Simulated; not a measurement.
# Au(100) + 4 layers Pt(100) / 4.0 Å vacuum / Au(100): current against voltage

Aim: the current through Au(100) + 4 layers Pt(100) / 4.0 Å vacuum / Au(100) against voltage, with the density solved under bias.

Main program and level: unnamed code; plane-wave DFT, PBE, PAW files; density and current solved under bias between two reservoirs (Landauer), atoms on ideal sites; PAW set soft_1.

## (1) Starting point

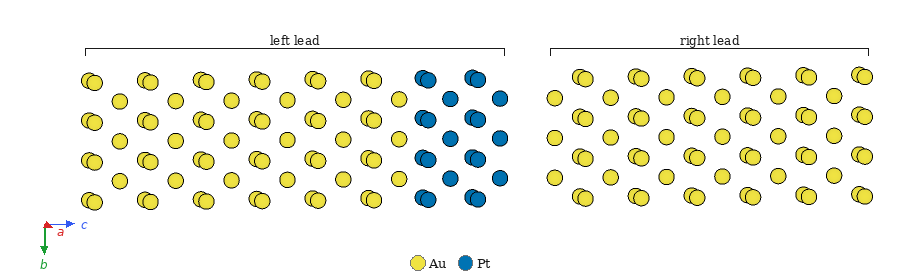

The cell as given, from the side, with the c axis across the page (gold yellow, platinum blue). 1×3×1 cells are drawn. Some periodic images of atoms are drawn too.

The cell holds 28 atoms: 24 Au and 4 Pt. Cell: a = 2.884 Å, b = 2.884 Å, c = 70.227 Å, α = 90.0°, β = 90.0°, γ = 90.0°. It derives from Au and Pt. Regions: left lead, 16 atoms (12 Au and 4 Pt); right lead, 12 atoms (12 Au). Vacuum lies along c.

## (2) The bias sweep

The density is solved on a 7×7 mesh with one point along the slab's normal, since vacuum closes the cell; the transmission takes a finer 14×14 mesh, because tunnelling weighs small parts of the zone. The current is taken at 300 K, and the energy step of 0.036 eV resolves that Fermi function; the density is filled with the wider smearing of 0.1 eV, which the coarser mesh needs. The outer part of each lead acts as a reservoir. Both signs of the bias are run because the two electrodes differ.

Contents of input.yaml:

```yaml
crystal:
  lattice:
    - [2.8837582304, 0.0, 0.0]
    - [0.0, 2.8837582304, 0.0]
    - [0.0, 0.0, 70.2269937248]
  atoms:
    - { symbol: Au, position: [0.0, 0.0, 0.0996767714] }
    - { symbol: Au, position: [0.5, 0.5, 0.1287129709] }
    - { symbol: Au, position: [0.0, 0.0, 0.1577491704] }
    - { symbol: Au, position: [0.5, 0.5, 0.1867853699] }
    - { symbol: Au, position: [0.0, 0.0, 0.2158215694] }
    - { symbol: Au, position: [0.5, 0.5, 0.2448577689] }
    - { symbol: Au, position: [0.0, 0.0, 0.2738939684] }
    - { symbol: Au, position: [0.5, 0.5, 0.3029301679] }
    - { symbol: Au, position: [0.0, 0.0, 0.3319663674] }
    - { symbol: Au, position: [0.5, 0.5, 0.3610025669] }
    - { symbol: Au, position: [0.0, 0.0, 0.3900387664] }
    - { symbol: Au, position: [0.5, 0.5, 0.4190749659] }
    - { symbol: Pt, position: [0.0, 0.0, 0.4465036104] }
    - { symbol: Pt, position: [0.5, 0.5, 0.4723246999] }
    - { symbol: Pt, position: [0.0, 0.0, 0.4981457895] }
    - { symbol: Pt, position: [0.5, 0.5, 0.523966879] }
    - { symbol: Au, position: [0.5, 0.5, 0.5809250341] }
    - { symbol: Au, position: [0.0, 0.0, 0.6099612336] }
    - { symbol: Au, position: [0.5, 0.5, 0.6389974331] }
    - { symbol: Au, position: [0.0, 0.0, 0.6680336326] }
    - { symbol: Au, position: [0.5, 0.5, 0.6970698321] }
    - { symbol: Au, position: [0.0, 0.0, 0.7261060316] }
    - { symbol: Au, position: [0.5, 0.5, 0.7551422311] }
    - { symbol: Au, position: [0.0, 0.0, 0.7841784306] }
    - { symbol: Au, position: [0.5, 0.5, 0.8132146301] }
    - { symbol: Au, position: [0.0, 0.0, 0.8422508296] }
    - { symbol: Au, position: [0.5, 0.5, 0.8712870291] }
    - { symbol: Au, position: [0.0, 0.0, 0.9003232286] }
kpoints:
  mp_grid: { grid: [7, 7, 1] }
hamiltonian:
  xc: pbe
  pseudopotentials: { kind: paw, paw: { folder: soft_1 } }
scf:
  occupations: { method: fermi_dirac, width: 0.1 }
  max_iter: 80
output:
  current_voltage:
    leads: [[5, 7], [21, 23]]
    bias: [0.5, -0.5, 1.0, -1.0]
    kmesh: [14, 14]
    de: 0.036
    electrode_ends: [15, 16]
  write_potential: true
  write_density: true
  volumetric_format: npy
  elf: true
```

The run is started by

```
> dft run input.yaml --threads 4 --pin off --max-ram 15360MiB --backend cpu --events-out ev --progress --plain --runs-dir out
```

Numbers of over 12 decimals in the logs are rounded to 6 here.

The log of the run:

```text
Engine: dft, x86_64-unknown-linux-gnu
Pseudopotentials: kind: paw
Pseudopotential: Au, paw, valence charge 19, recommended cutoff 420 eV (normal), soft_1/Au.paw
Pseudopotential: Pt, paw, valence charge 18, recommended cutoff 420 eV (normal), soft_1/Pt.paw
Functional definition: PBE
  parameter kappa = 0.804
  parameter beta = 0.066725
  exchange = pbe_x(kappa = kappa, mu = beta*pi^2/3)
  correlation = pbe_c(beta = beta)
Crystal: 28 atoms, lattice volume = 584.012 Å³
Basis set: ecut = 420 eV, 11343 PW (Γ)
Bands: 317, of which v1, the nominal top of the filled ones, is band 264 counted from 1 (263 counted from 0)
Symmetry: 8 space group operations
Space group: P4mm (ITA 99), of the structure as read, at distance tolerance 8.4e-5 Å
k-points: 10 of 49
Non-local potential: Au, projectors of the file, l = 0: 3, l = 1: 2, l = 2: 2, l = 3: 1
Non-local potential: Pt, projectors of the file, l = 0: 3, l = 1: 2, l = 2: 2, l = 3: 1
PAW form: soft (Blöchl's): semilocal exchange-correlation on the pseudo side does not see the compensation charge
PAW one-centre angular grid: Au, 590 points (default); XC on 64 Gauss nodes
PAW one-centre angular grid: Pt, 590 points (default); XC on 64 Gauss nodes
Initial density: superposition of atomic densities (neutral atoms: chi_scale 0, normalization atom)
Initial wavefunctions: pseudopotential atomic-orbital guess
Functional: x = pbe(κ = 0.804, μ = 0.219515), c = pbe(β = 0.066725)
SCF iter   1: F=—  HF=-365733.288332 eV  |F-HF|=—  |Δ(HF+E_count)|=         —  Δρ=6.25e-2  dr2=1.76e2  ethr=3.10e-3  ⟨swp⟩=5.9  Hψ=11265  notcnv=0  defer=131
preconditioner: auto → LDOS  [metal: Δε(μ)=0.030 eV  Ē_g=9.490 eV  σ=0.100 eV  W_gap=0.08  n_scr=198 (ndim 8)  ℏωp=26.8 eV  f_vac=0.180  D(μ)=12.43/eV (n_scr^D=42)  β→1.0]
SCF iter   2: F=—  HF=-365733.778956 eV  |F-HF|=—  |Δ(HF+E_count)|=   4.91e-1  Δρ=6.70e-2  dr2=2.70e1  ethr=3.10e-3  ⟨swp⟩=3.0  Hψ=6346  notcnv=0  defer=339
SCF iter   3: F=—  HF=-365725.502533 eV  |F-HF|=—  |Δ(HF+E_count)|=    8.28e0  Δρ=5.53e-3  dr2=1.05e0  ethr=3.10e-3  ⟨swp⟩=2.1  Hψ=5874  notcnv=0  defer=353
SCF iter   4: F=—  HF=-365725.447664 eV  |F-HF|=—  |Δ(HF+E_count)|=   5.49e-2  Δρ=1.51e-3  dr2=8.79e-2  ethr=1.99e-4  ⟨swp⟩=2.2  Hψ=4571  notcnv=0  defer=341
SCF iter   5: F=—  HF=-365725.444738 eV  |F-HF|=—  |Δ(HF+E_count)|=   2.93e-3  Δρ=8.23e-4  dr2=1.13e-2  ethr=1.66e-5  ⟨swp⟩=2.0  Hψ=4332  notcnv=0  defer=341
SCF iter   6: F=—  HF=-365725.444232 eV  |F-HF|=—  |Δ(HF+E_count)|=   5.06e-4  Δρ=3.24e-4  dr2=2.66e-3  ethr=2.14e-6  ⟨swp⟩=2.0  Hψ=4197  notcnv=0  defer=341
SCF iter   7: F=—  HF=-365725.444110 eV  |F-HF|=—  |Δ(HF+E_count)|=   1.23e-4  Δρ=1.87e-4  dr2=8.28e-4  ethr=5.04e-7  ⟨swp⟩=2.0  Hψ=3928  notcnv=0  defer=341
SCF iter   8: F=—  HF=-365725.444113 eV  |F-HF|=—  |Δ(HF+E_count)|=   3.82e-6  Δρ=5.43e-5  dr2=5.47e-5  ethr=1.57e-7  ⟨swp⟩=1.8  Hψ=3170  notcnv=0  defer=341
SCF iter   9: F=—  HF=-365725.443432 eV  |F-HF|=—  |Δ(HF+E_count)|=   6.82e-4  Δρ=2.10e-5  dr2=6.82e-6  ethr=1.04e-8  ⟨swp⟩=2.0  Hψ=4418  notcnv=0  defer=341
SCF iter  10: F=—  HF=-365725.443431 eV  |F-HF|=—  |Δ(HF+E_count)|=   2.48e-7  Δρ=1.18e-5  dr2=2.02e-6  ethr=1.29e-9  ⟨swp⟩=2.0  Hψ=3834  notcnv=0  defer=341
SCF iter  11: F=—  HF=-365725.443431 eV  |F-HF|=—  |Δ(HF+E_count)|=   1.06e-7  Δρ=5.48e-6  dr2=4.09e-7  ethr=3.82e-10  ⟨swp⟩=2.0  Hψ=3668  notcnv=0  defer=341
SCF iter  12: F=-365725.443431 eV  HF=-365725.443431 eV  |F-HF|=7.50e-8  |Δ(HF+E_count)|=   3.15e-8  Δρ=1.88e-6  dr2=7.97e-8  ethr=1.89e-11  ⟨swp⟩=13.9  Hψ=13746  notcnv=0
SCF 1 converged in 12 iterations: F = -365725.443431 eV  dr2 = 7.97e-8
  greatest PAW one-centre occupation: 1.000 electrons in one spin orbital (limit 2), on the Au atom at site 22 (counted from 0), in its partial waves of l = 0
bias +0 V, iteration  1: dr2 2.35e-1 eV, mean Fermi level 15.7589 eV
bias +0 V, iteration  2: dr2 1.40e-2 eV, mean Fermi level 15.7575 eV
bias +0 V, iteration  3: dr2 1.77e-3 eV, mean Fermi level 15.7613 eV
bias +0 V, iteration  4: dr2 6.97e-5 eV, mean Fermi level 15.7620 eV
bias +0 V, iteration  5: dr2 5.72e-6 eV, mean Fermi level 15.7624 eV
bias +0 V, iteration  6: dr2 9.33e-7 eV, mean Fermi level 15.7625 eV
bias +0 V, iteration  7: dr2 1.53e-7 eV, mean Fermi level 15.7625 eV
bias +0 V, iteration  8: dr2 1.86e-8 eV, mean Fermi level 15.7625 eV
bias +0.5 V, iteration  1: dr2 7.10e1 eV, mean Fermi level 15.6431 eV
bias +0.5 V, iteration  2: dr2 1.30e1 eV, mean Fermi level 15.6966 eV
bias +0.5 V, iteration  3: dr2 1.61e-2 eV, mean Fermi level 15.7384 eV
bias +0.5 V, iteration  4: dr2 2.14e-3 eV, mean Fermi level 15.7364 eV
bias +0.5 V, iteration  5: dr2 3.12e-4 eV, mean Fermi level 15.7357 eV
bias +0.5 V, iteration  6: dr2 8.13e-5 eV, mean Fermi level 15.7359 eV
bias +0.5 V, iteration  7: dr2 3.74e-6 eV, mean Fermi level 15.7360 eV
bias +0.5 V, iteration  8: dr2 3.06e-7 eV, mean Fermi level 15.7360 eV
bias +0.5 V, iteration  9: dr2 7.00e-8 eV, mean Fermi level 15.7360 eV
bias -0.5 V, iteration  1: dr2 2.01e-2 eV, mean Fermi level 15.7917 eV
bias -0.5 V, iteration  2: dr2 1.18e-2 eV, mean Fermi level 15.7903 eV
bias -0.5 V, iteration  3: dr2 1.31e-3 eV, mean Fermi level 15.7897 eV
bias -0.5 V, iteration  4: dr2 1.38e-5 eV, mean Fermi level 15.7891 eV
bias -0.5 V, iteration  5: dr2 4.23e-6 eV, mean Fermi level 15.7893 eV
bias -0.5 V, iteration  6: dr2 1.07e-6 eV, mean Fermi level 15.7894 eV
bias -0.5 V, iteration  7: dr2 4.81e-8 eV, mean Fermi level 15.7893 eV
bias +1 V, iteration  1: dr2 1.42e0 eV, mean Fermi level 15.7291 eV
bias +1 V, iteration  2: dr2 4.09e-2 eV, mean Fermi level 15.7153 eV
bias +1 V, iteration  3: dr2 3.91e-3 eV, mean Fermi level 15.7137 eV
bias +1 V, iteration  4: dr2 2.26e-4 eV, mean Fermi level 15.7137 eV
bias +1 V, iteration  5: dr2 1.24e-5 eV, mean Fermi level 15.7133 eV
bias +1 V, iteration  6: dr2 1.62e-6 eV, mean Fermi level 15.7132 eV
bias +1 V, iteration  7: dr2 6.83e-7 eV, mean Fermi level 15.7132 eV
bias +1 V, iteration  8: dr2 2.19e-7 eV, mean Fermi level 15.7132 eV
bias +1 V, iteration  9: dr2 2.85e-8 eV, mean Fermi level 15.7132 eV
bias -1 V, iteration  1: dr2 1.01e0 eV, mean Fermi level 15.8319 eV
bias -1 V, iteration  2: dr2 1.00e-1 eV, mean Fermi level 15.8180 eV
bias -1 V, iteration  3: dr2 6.65e-3 eV, mean Fermi level 15.8168 eV
bias -1 V, iteration  4: dr2 6.97e-5 eV, mean Fermi level 15.8160 eV
bias -1 V, iteration  5: dr2 1.11e-5 eV, mean Fermi level 15.8162 eV
bias -1 V, iteration  6: dr2 2.60e-6 eV, mean Fermi level 15.8160 eV
bias -1 V, iteration  7: dr2 4.57e-7 eV, mean Fermi level 15.8161 eV
bias -1 V, iteration  8: dr2 4.80e-8 eV, mean Fermi level 15.8161 eV
transmission: 166 of 1656 steps passed
transmission: 334 of 1656 steps passed
[...]
transmission: 1692 of 1692 steps passed
WARN: The output density's exchange-correlation potential varies sharply where the density is thin. Do not read a vacuum level from v_tot or v_xc, or from such a field of the output density. On a cell that repeats whose density bears no net charge and no dipole along the vacuum's axis use v_es (v_loc + v_h of the components); under efield.dipole_correction with no amplitude use v_es + v_field, which holds any externa [...]
SCF converged after 12 iterations
Free energy (F): -365725.443431 eV
Harris-Foulkes:  -365725.443431 eV  (|F-HF|=7.50e-8)
Internal energy: -365725.052571 eV  (E = F + TS)
E sigma→0 (E₀):  -365725.248001 eV
Entropy (-TS):   -0.390860 eV (-13.959 meV/atom)
Fermi energy:    15.749622 eV
--- Per-component energies (eV) ---
  E_band       = -8192.941135
  E_kinetic    = 16266.189837
  E_local      = -975651.063481  (includes V_loc(G=0)·N_el)
  E_nonlocal   = 3169.271909
  E_hartree    = 483082.141887
  E_xc         = -6097.617339
  E_vxc        = -7362.280286  (∫ρ·V_xc dr)
  E_paw        = -271495.288652  (= ΣΔE_a)
  E_vpaw       = -10779.280033  (= ΣTr[D̂ρ^β])
  E_aug_tail   = 0.045269  (compensation charges beyond the density's cutoff)
  E_ewald      = 385001.267999
  E_smearing   = -0.390860  (= −TS)
  E_closure    = 0.000000  (closes the sum)
  Σ components = -365725.443431   (vs F -365725.443431, Δ=0.00e0)
--- Band table (eV; the first three rows and the last of 10) ---
  k-point 0: bands = [... 260 lower, 14.0637, 14.1017, 14.1017, 14.1320, 14.1320, 14.3897, 14.4061, 14.5394, ... 49 higher]
  k-point 1: bands = [... 260 lower, 14.0914, 14.0970, 14.1078, 14.2565, 14.4955, 14.5288, 14.6896, 14.9184, ... 49 higher]
  k-point 2: bands = [... 260 lower, 14.2363, 14.2904, 14.6663, 14.7253, 14.8599, 15.0770, 15.1648, 15.3678, ... 49 higher]
  k-point 9: bands = [... 260 lower, 17.8586, 17.8870, 17.9929, 18.3420, 18.4345, 18.4614, 18.5510, 18.8991, ... 49 higher]
--- Current–voltage curve ---
  leads      : [5, 7] from 7.00 to 29.43 and [21, 23] from 40.80 to 63.23 Å, reservoirs outside 21.27 and 48.95
  electrodes : end at 36.80 and 40.80 Å
  density    : 334 bands, filled at a thermal energy of 1.000e-1 eV; current at 300 K
  bias (V)   current (A)   every other point   every other energy   edges, levels   drop (V)   electrons moved   misfit (meV)   iterations
        +0      0.0000e0            0.0000e0             0.0000e0        0.0000e0     +0.000            0.00e0          199.3   8
      +0.5     8.3984e-6           9.5190e-6            8.4251e-6      3.2061e-11     +0.393           9.69e-3          203.6   9
      -0.5    -8.1282e-6          -8.5393e-6           -8.1273e-6      2.7701e-12     -0.407          -1.04e-2          192.4   7
        +1     1.6726e-5           2.1084e-5            1.6727e-5       1.0758e-8     +0.751           1.71e-2          197.9   9
        -1    -1.6811e-5          -1.7287e-5           -1.6810e-5      4.5696e-11     -0.809          -2.07e-2          176.5   8
  At 0 V the conductance is 1.6990e-5 S, 2.0430e14 S/m².
```

Wall time 9.1 min (4 threads of Intel Xeon Platinum 8559C (Emerald Rapids), shared host); peak memory 4.9 GiB; 33 min of CPU time.

This step gave:

* free energy: -365725.4434 eV
* energy at zero smearing: -365725.2480 eV
* Fermi energy: 15.75 eV
* conductance at 0 V: 2.04e14 S/m²
* conductance at 0 V per cell: 0.2193 G₀
* current at 0.5 V: 8.40e-6 A
* voltage drop at 0.5 V: 0.3927 V
* current at -0.5 V: -8.13e-6 A
* voltage drop at -0.5 V: -0.4073 V
* current at 1 V: 1.67e-5 A
* voltage drop at 1 V: 0.7509 V
* current at -1 V: -1.68e-5 A
* voltage drop at -1 V: -0.8090 V
* cell area: 8.316 Å²
* I/V at the lowest positive bias, per cell: 0.2168 G₀

Cell area 8.316 Å². Current through one cell, I against bias:

```
bias (V)  current through one cell, I (μA)
  -1.000                             -16.8
  -0.500                             -8.13
   0.000                                 0
   0.500                              8.40
   1.000                              16.7
```

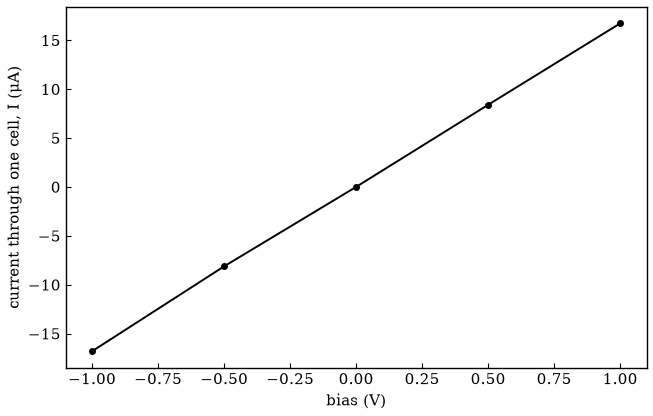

Current through one cell, I, plotted against bias.

Curves for up to five of the biases; the window between the two Fermi levels is ±V/2. Transmission per spin, zone mean against energy, zero at the mean Fermi level; read off at these points:

```
energy (eV)    0 V  0.5 V  -0.5 V    1 V   -1 V
      -0.60      -      -       -  0.225  0.249
      -0.50      -  0.263   0.201  0.220  0.218
      -0.40      -  0.180   0.245  0.225  0.203
      -0.36      -  0.190   0.252  0.210  0.188
      -0.29      -  0.170   0.227  0.267  0.176
      -0.20  0.232  0.175   0.207  0.183  0.211
      -0.14  0.279  0.174   0.193  0.190  0.204
       0.00  0.216  0.222   0.217  0.180  0.212
       0.04  0.230  0.240   0.222  0.185  0.221
       0.11  0.198  0.258   0.215  0.218  0.224
       0.20  0.205  0.228   0.223  0.229  0.228
       0.32      -  0.206   0.231  0.260  0.232
       0.40      -  0.190   0.236  0.236  0.236
       0.60      -      -       -  0.188  0.238
```

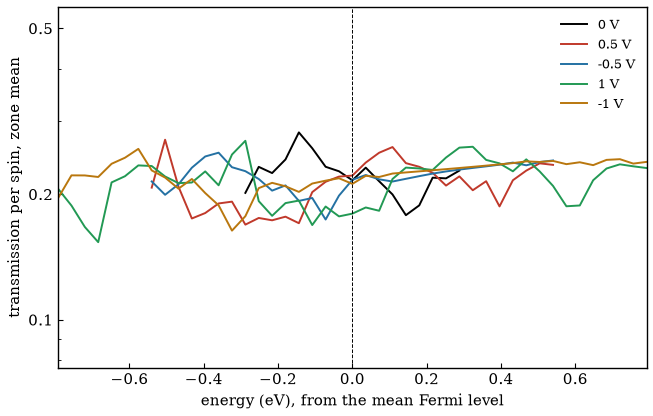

Transmission per spin, zone mean against energy.

Open channels of the leads at 0 V, zone mean against energy, zero at the Fermi level:

```
energy (eV)  channels left  channels right
     -0.288          0.883           0.883
     -0.252          0.862           0.862
     -0.216          0.862           0.862
     -0.180          0.883           0.883
     -0.144          0.903           0.903
     -0.108          0.903           0.903
     -0.072          0.903           0.903
     -0.036          0.903           0.903
      0.000          0.944           0.944
      0.036          0.944           0.944
      0.072          0.944           0.944
      0.108          0.944           0.944
      0.144          0.944           0.944
      0.180          0.944           0.944
      0.216          0.964           0.944
      0.252          0.944           0.944
      0.288          0.985           0.985
```

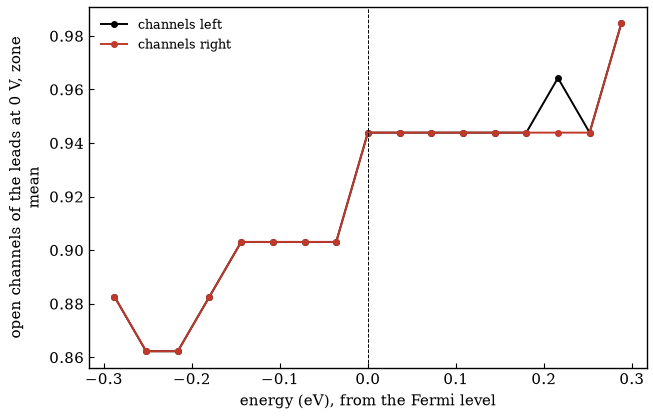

Open channels of the leads at 0 V, zone mean against energy.

Hartree potential energy less that at 0 V, planar mean against z:

```
z (Å)  0.5 V (eV)  -0.5 V (eV)  1 V (eV)  -1 V (eV)
    0     -0.0337       0.0260   -0.0621     0.0562
    5       0.189       -0.191     0.379     -0.382
   10       0.216       -0.215     0.432     -0.431
   15       0.194       -0.198     0.383     -0.398
   20       0.176       -0.179     0.344     -0.355
   25       0.174       -0.179     0.339     -0.353
   30       0.188       -0.194     0.361     -0.384
   35       0.199       -0.208     0.358     -0.419
   40      -0.191        0.203    -0.366      0.400
   45      -0.221        0.230    -0.417      0.452
   50      -0.223        0.232    -0.424      0.464
   55      -0.246        0.249    -0.485      0.496
   60      -0.267        0.270    -0.531      0.540
   65      -0.258        0.255    -0.511      0.514
   70     -0.0439       0.0362   -0.0824     0.0767
```

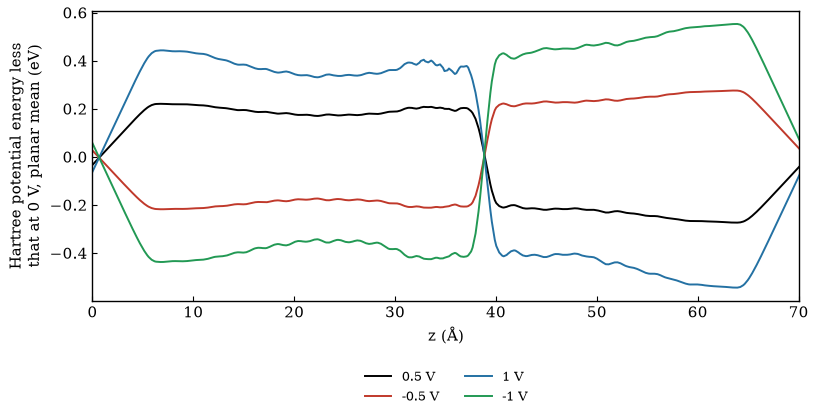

Hartree potential energy less that at 0 V, planar mean against z.

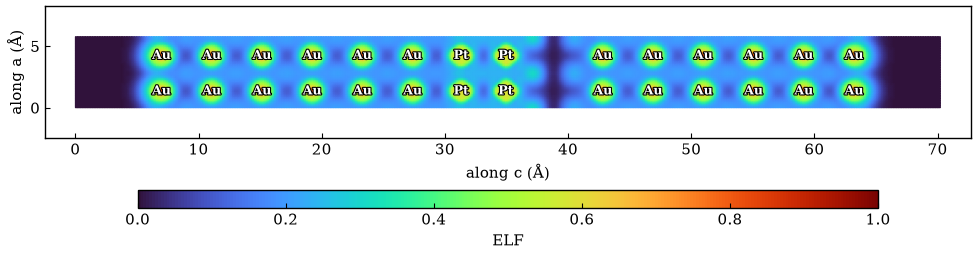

ELF in the ca plane at fractional y = 0.000, with atoms of Au and Pt within 0.2 Å of it. It is the smooth field of the valence electrons, not physical close to the nuclei. The map starts off the cell's origin, so that atoms lie inside it.

(Part 1 of 2 ends here.)

[Logs are printed without paths, hosts, clocks, repeated set-up lines and the standing remarks that a program may print on its own settings, such as how far it seeks lower states.]

[Hosts, paths, dates, database ids (printed as entryN), source tags and the programs' standing remarks are cut or masked in the printed files.]
